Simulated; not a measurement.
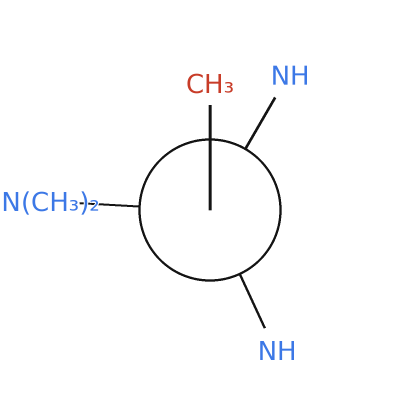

A Newman projection along the O–Mo bond, oxygen in front; angles are drawn as computed, but eclipsed bonds slightly apart. The species is neutral and a spin singlet. The computed structure is the end point of a PBE-D4/def2-SVP optimisation. No frequency run is at hand to confirm it as a minimum.

Question: Which molecule is it?

Answer: C3H11MoN3O, C[O][Mo](=[NH])(=[NH])[N](C)C

Question: What is the torsion angle from the front CH3 to the back N(CH3)2? The sign is positive where the front bond must turn clockwise to cover the back bond.

Answer: −87°, about perpendicular.

Timing: the run behind this (19 atoms in its input) took 58 s on one NVIDIA H100 GPU, with 4 threads of AMD EPYC 7R13. The host and GPU were shared with other jobs. The program was a development build.
